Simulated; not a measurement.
# Run report: C2H4MgO, geometry relaxation (part 2 of 2)

C2H4MgO; RKS PBE-D4/def2-SVP.

Geometry of the input (Å):
```
C  0.3909  -0.5869  -0.4054
C  0.6302  0.3346  0.5102
O  -0.2532  1.2003  1.0078
Mg -0.3080  -1.6812  -1.6281
H  0.0248  1.8411  1.6808
H  -1.1779  1.2112  0.7151
H  1.6628  0.3574  0.8686
H  -0.8923  -2.7516  -2.7919
```

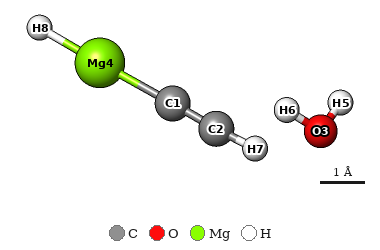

Fig. 1: The geometry at step 20 of the log (ball-and-stick view, seen at a tilt; atoms are numbered from 1 in the order of the input).

**Trajectory as extended XYZ, continued**
```
8
Properties=species:S:1:pos:R:3:forces:R:3 step=8 energy=-9614.54245
C     0.6755   -0.9512   -0.6424   -0.3423  -0.2404  -0.3300
C     1.2112   -0.2218    0.1948    0.5309   0.3418   0.4813
O    -0.2921    1.8420    1.5797   -0.0990   0.1818   0.1326
Mg   -0.3195   -2.0914   -2.0042    0.1014   0.0495   0.0785
H    -0.8053    2.5353    2.0397    0.0637  -0.1197  -0.0878
H    -0.9510    1.4316    0.9887    0.0934  -0.0298   0.0037
H     1.7197    0.4056    0.9297   -0.2804  -0.1111  -0.1906
H    -1.1611   -3.0251   -3.1289   -0.0678  -0.0721  -0.0876
8
Properties=species:S:1:pos:R:3:forces:R:3 step=9 energy=-9614.56508
C     0.6519   -0.9538   -0.6528   -0.1921  -0.1102  -0.1631
C     1.1917   -0.2247    0.1856    0.3014   0.2102   0.2880
O    -0.2657    1.8814    1.6257    0.0151   0.0250   0.0284
Mg   -0.3148   -2.1107   -2.0204    0.0492   0.0142   0.0292
H    -0.8422    2.5489    2.0380   -0.0262   0.0106   0.0004
H    -0.8622    1.4191    1.0073    0.0729  -0.0265  -0.0001
H     1.6688    0.4186    0.9251   -0.1902  -0.0831  -0.1364
H    -1.1502   -3.0538   -3.1513   -0.0301  -0.0402  -0.0463
8
Properties=species:S:1:pos:R:3:forces:R:3 step=11 energy=-9614.59426
C     0.4745   -0.8873   -0.6710   -0.0223  -0.0646  -0.0601
C     1.0573   -0.1806    0.1611    0.0167   0.0312   0.0234
O    -0.1829    1.9199    1.8094   -0.2900   0.3162   0.0963
Mg   -0.3434   -2.1340   -2.0663    0.0071   0.0029   0.0049
H    -0.8571    2.6333    1.8748    0.3253  -0.3614  -0.0913
H    -0.5769    1.2837    1.1807   -0.0409   0.0384   0.0093
H     1.5258    0.4632    0.8977    0.0078   0.0278   0.0105
H    -1.0201   -3.1730   -3.2292   -0.0036   0.0093   0.0071
8
Properties=species:S:1:pos:R:3:forces:R:3 step=12 energy=-9614.61058
C     0.4977   -0.9144   -0.6958   -0.0466  -0.0592  -0.0766
C     1.0290   -0.1701    0.1375    0.0485   0.0970   0.1033
O    -0.1884    1.9011    1.8857   -0.0182  -0.0770   0.0517
Mg   -0.3182   -2.1613   -2.0886    0.0141  -0.0059   0.0010
H    -0.7495    2.6903    1.7966    0.0035   0.1147  -0.0297
H    -0.6255    1.2595    1.2931    0.0098  -0.0485   0.0037
H     1.4394    0.5107    0.8793   -0.0053  -0.0187  -0.0504
H    -1.0073   -3.1909   -3.2506   -0.0058  -0.0025  -0.0029
8
Properties=species:S:1:pos:R:3:forces:R:3 step=13 energy=-9614.62614
C     0.4847   -0.9226   -0.7074    0.0044   0.0270   0.0166
C     0.9797   -0.1487    0.1238   -0.0068  -0.0261  -0.0581
O    -0.2029    1.8867    1.9621    0.1206  -0.2533   0.1636
Mg   -0.2957   -2.1890   -2.1045    0.0032   0.0151   0.0145
H    -0.6391    2.7195    1.7271   -0.0957   0.2074  -0.1460
H    -0.6253    1.2315    1.3732   -0.0390   0.0357   0.0140
H     1.3566    0.5596    0.8563    0.0105   0.0091   0.0020
H    -0.9807   -3.2120   -3.2735    0.0027  -0.0149  -0.0066
8
Properties=species:S:1:pos:R:3:forces:R:3 step=14 energy=-9614.64526
C     0.4750   -0.9253   -0.7452   -0.0136  -0.0008  -0.0136
C     0.9365   -0.1384    0.0923    0.0069   0.0294   0.0074
O    -0.1829    1.8992    2.0272   -0.1541   0.1909  -0.0628
Mg   -0.2749   -2.2125   -2.1378    0.0057  -0.0002   0.0012
H    -0.5087    2.7451    1.6532    0.1317  -0.2257   0.0476
H    -0.7042    1.2365    1.5318    0.0315   0.0232   0.0455
H     1.2709    0.5817    0.8366   -0.0138  -0.0119  -0.0260
H    -0.9345   -3.2613   -3.3010    0.0057  -0.0049   0.0006
8
Properties=species:S:1:pos:R:3:forces:R:3 step=15 energy=-9614.57895 accepted=F
C     0.4594   -0.9128   -0.7707    0.0113   0.0332   0.0262
C     0.8993   -0.1147    0.0682   -0.0155   0.0704   0.0130
O    -0.2426    1.9096    2.1507   -0.3692   1.7448  -1.6254
Mg   -0.2607   -2.2237   -2.1567   -0.0130  -0.0197  -0.0200
H    -0.3645    2.7286    1.5228    0.2973  -1.9504   1.4532
H    -0.7163    1.2158    1.6392    0.0995   0.1709   0.1508
H     1.2075    0.6141    0.8169   -0.0263  -0.0540  -0.0083
H    -0.9047   -3.2919   -3.3131    0.0158   0.0048   0.0105
8
Properties=species:S:1:pos:R:3:forces:R:3 step=17 energy=-9614.66822
C     0.4260   -0.9164   -0.7881    0.0005   0.0020  -0.0040
C     0.8443   -0.1161    0.0597   -0.0096   0.0006  -0.0179
O    -0.1491    1.9471    2.1127   -0.0658   0.0389  -0.0530
Mg   -0.2475   -2.2446   -2.1829   -0.0008   0.0140   0.0115
H    -0.3569    2.7216    1.5529    0.0439  -0.1173   0.0233
H    -0.7205    1.2527    1.7275    0.0354   0.0653   0.0458
H     1.1363    0.6094    0.8172   -0.0141   0.0024  -0.0037
H    -0.8553   -3.3287   -3.3418    0.0105  -0.0059  -0.0021
8
Properties=species:S:1:pos:R:3:forces:R:3 step=18 energy=-9614.68083
C     0.3857   -0.9054   -0.8169   -0.0030   0.0013  -0.0025
C     0.7644   -0.0985    0.0428    0.0018  -0.0008  -0.0132
O    -0.1012    1.9834    2.1513   -0.0349   0.0280  -0.0618
Mg   -0.2298   -2.2574   -2.2125   -0.0051  -0.0038  -0.0046
H    -0.2574    2.6688    1.4719    0.0184  -0.0700   0.0382
H    -0.7207    1.2794    1.8751    0.0190   0.0479   0.0416
H     1.0229    0.6268    0.8133   -0.0049   0.0014   0.0077
H    -0.7867   -3.3720   -3.3679    0.0086  -0.0041  -0.0053
8
Properties=species:S:1:pos:R:3:forces:R:3 step=19 energy=-9614.66907 accepted=F
C     0.3643   -0.9018   -0.8426    0.0065   0.0245   0.0246
C     0.7228   -0.0951    0.0265   -0.0116  -0.0123  -0.0145
O    -0.0585    2.0283    2.1692   -0.6309  -0.1842  -0.6290
Mg   -0.2214   -2.2651   -2.2395    0.0065  -0.0087  -0.0125
H    -0.1960    2.6045    1.3711   -0.0047  -0.5584   0.6267
H    -0.7593    1.3261    2.0616    0.6552   0.7554  -0.0010
H     0.9636    0.6258    0.8083   -0.0253  -0.0196   0.0052
H    -0.7383   -3.3977   -3.3974    0.0043   0.0032   0.0006
8
Properties=species:S:1:pos:R:3:forces:R:3 step=20 energy=-9614.68602
C     0.3684   -0.9127   -0.8341    0.0000   0.0005  -0.0021
C     0.7274   -0.1032    0.0317   -0.0106  -0.0097  -0.0104
O    -0.0597    2.0097    2.1602   -0.0487  -0.0125  -0.0456
Mg   -0.2195   -2.2725   -2.2340   -0.0001   0.0002  -0.0030
H    -0.2340    2.6602    1.4523    0.0149  -0.0408   0.0213
H    -0.7220    1.3170    1.9657    0.0400   0.0599   0.0411
H     0.9675    0.6223    0.8087   -0.0028   0.0063   0.0039
H    -0.7509   -3.3957   -3.3933    0.0073  -0.0039  -0.0052
8
Properties=species:S:1:pos:R:3:forces:R:3 step=21 energy=-9614.68964
C     0.3564   -0.9181   -0.8469    0.0034   0.0033   0.0009
C     0.7012   -0.1061    0.0225   -0.0172  -0.0107  -0.0100
O    -0.0273    2.0278    2.1639   -0.1779  -0.1219  -0.0690
Mg   -0.2113   -2.2826   -2.2505    0.0035   0.0020  -0.0008
H    -0.2127    2.6404    1.4249    0.0050  -0.0585   0.0441
H    -0.7337    1.3547    2.0534    0.1867   0.1916   0.0372
H     0.9285    0.6208    0.8029   -0.0100  -0.0032   0.0021
H    -0.7238   -3.4117   -3.4130    0.0066  -0.0027  -0.0044
8
Properties=species:S:1:pos:R:3:forces:R:3 step=23 energy=-9614.69975
C     0.2931   -0.9632   -0.8855   -0.1796  -0.5459  -0.5785
C     0.5424   -0.1431   -0.0036    0.1593   0.5532   0.5850
O     0.1142    2.0998    2.1682    0.0538   0.0076   0.0213
Mg   -0.1663   -2.3366   -2.3177    0.0065   0.0013  -0.0034
H    -0.1781    2.6346    1.4061   -0.0246  -0.0027  -0.0046
H    -0.6484    1.5093    2.3162   -0.0234   0.0105  -0.0029
H     0.7104    0.5966    0.7820    0.0023  -0.0147  -0.0079
H    -0.5900   -3.4724   -3.5085    0.0057  -0.0092  -0.0090
8
Properties=species:S:1:pos:R:3:forces:R:3 step=24 energy=-9614.70335
C     0.2719   -0.9679   -0.8888   -0.0801  -0.2484  -0.2642
C     0.5239   -0.1436   -0.0026    0.0440   0.1381   0.1454
O     0.1323    2.1082    2.1722    0.0278   0.0501  -0.0351
Mg   -0.1619   -2.3519   -2.3385    0.0175   0.0836   0.0934
H    -0.1776    2.6461    1.4179    0.0138  -0.0181   0.0286
H    -0.6380    1.5357    2.3465   -0.0312  -0.0210   0.0180
H     0.6982    0.5949    0.7828   -0.0124  -0.0064  -0.0049
H    -0.5715   -3.4964   -3.5322    0.0208   0.0220   0.0187
8
Properties=species:S:1:pos:R:3:forces:R:3 step=25 energy=-9614.70781
C     0.2343   -0.9896   -0.9057   -0.0019   0.0084   0.0091
C     0.4681   -0.1578   -0.0182   -0.0064  -0.0091  -0.0089
O     0.1777    2.1177    2.1708    0.0000  -0.0012  -0.0002
Mg   -0.1546   -2.3689   -2.3517   -0.0001  -0.0076  -0.0085
H    -0.1641    2.6653    1.4385    0.0034   0.0011   0.0007
H    -0.6048    1.5875    2.4153    0.0076   0.0049   0.0057
H     0.6313    0.5848    0.7657   -0.0082   0.0052   0.0039
H    -0.5106   -3.5140   -3.5574    0.0057  -0.0017  -0.0017
8
Properties=species:S:1:pos:R:3:forces:R:3 step=26 energy=-9614.69771 accepted=F
C     0.1717   -1.0224   -0.9353    0.0292   0.1400   0.1458
C     0.3537   -0.1793   -0.0441   -0.0413  -0.0908  -0.1010
O     0.2714    2.1302    2.1653   -0.9485  -0.3627   0.2999
Mg   -0.1246   -2.4079   -2.3919   -0.0111  -0.0390  -0.0395
H    -0.1332    2.6935    1.4737    0.0968  -0.0436   0.0679
H    -0.5389    1.6996    2.5620    0.8579   0.4047  -0.3745
H     0.4819    0.5724    0.7394    0.0087  -0.0124  -0.0032
H    -0.4047   -3.5611   -3.6117    0.0081   0.0037   0.0046
8
Properties=species:S:1:pos:R:3:forces:R:3 step=27 energy=-9614.70929
C     0.1894   -1.0035   -0.9172    0.0132   0.0637   0.0673
C     0.3936   -0.1651   -0.0273   -0.0369  -0.0552  -0.0529
O     0.2302    2.1392    2.1819   -0.1066  -0.0410  -0.0269
Mg   -0.1416   -2.3908   -2.3719    0.0031  -0.0061  -0.0060
H    -0.1398    2.6926    1.4665    0.0334  -0.0104   0.0254
H    -0.5485    1.6142    2.4550    0.0684   0.0479   0.0092
H     0.5361    0.5825    0.7569    0.0200  -0.0065  -0.0242
H    -0.4420   -3.5441   -3.5868    0.0054   0.0075   0.0081
8
Properties=species:S:1:pos:R:3:forces:R:3 step=29 energy=-9614.71027
C     0.1781   -1.0065   -0.9238    0.0054   0.0166   0.0146
C     0.3798   -0.1671   -0.0355   -0.0161  -0.0178  -0.0186
O     0.2435    2.1226    2.1707   -0.1815  -0.0449   0.0075
Mg   -0.1362   -2.3957   -2.3785   -0.0037  -0.0071  -0.0021
H    -0.1350    2.6982    1.4774    0.0469  -0.0112   0.0209
H    -0.5497    1.6449    2.4902    0.1382   0.0593  -0.0209
H     0.5241    0.5815    0.7471    0.0053   0.0052   0.0009
H    -0.4273   -3.5529   -3.5904    0.0056  -0.0002  -0.0023
8
Properties=species:S:1:pos:R:3:forces:R:3 step=30 energy=-9614.71127
C     0.1588   -1.0094   -0.9304   -0.0013  -0.0049  -0.0051
C     0.3542   -0.1684   -0.0426   -0.0046   0.0072   0.0071
O     0.2561    2.1225    2.1719    0.0007   0.0009  -0.0018
Mg   -0.1348   -2.4043   -2.3844    0.0004  -0.0021  -0.0028
H    -0.1224    2.7039    1.4849   -0.0006  -0.0063   0.0083
H    -0.5334    1.6643    2.5180    0.0038   0.0078  -0.0033
H     0.4983    0.5808    0.7398   -0.0011  -0.0023  -0.0027
H    -0.3995   -3.5643   -3.5999    0.0025  -0.0003   0.0003
8
Properties=species:S:1:pos:R:3:forces:R:3 step=31 energy=-9614.71175
C     0.1279   -1.0161   -0.9415    0.0023   0.0029   0.0023
C     0.3068   -0.1718   -0.0530   -0.0093   0.0011   0.0005
O     0.2856    2.1252    2.1744   -0.0121  -0.0162   0.0058
Mg   -0.1260   -2.4174   -2.3977   -0.0002  -0.0001   0.0018
H    -0.1026    2.7193    1.5040   -0.0071  -0.0083   0.0109
H    -0.5023    1.6917    2.5556    0.0187   0.0227  -0.0178
H     0.4421    0.5794    0.7295    0.0054  -0.0068  -0.0077
H    -0.3542   -3.5852   -3.6142    0.0024   0.0047   0.0042
```

**Key numbers**

- outcome: converged
- total energy: −9614.7118 eV
- mean-field energy: −9614.6208 eV
- dispersion energy: −0.0910 eV
- SCF solution under orbital rotations: stable
- largest force (length of the vector) at the end: 0.034 eV/Å
- dipole moment: 2.08 D
- wall time: 34 s (CPU time 63 s)
- peak memory: 0.38 GiB
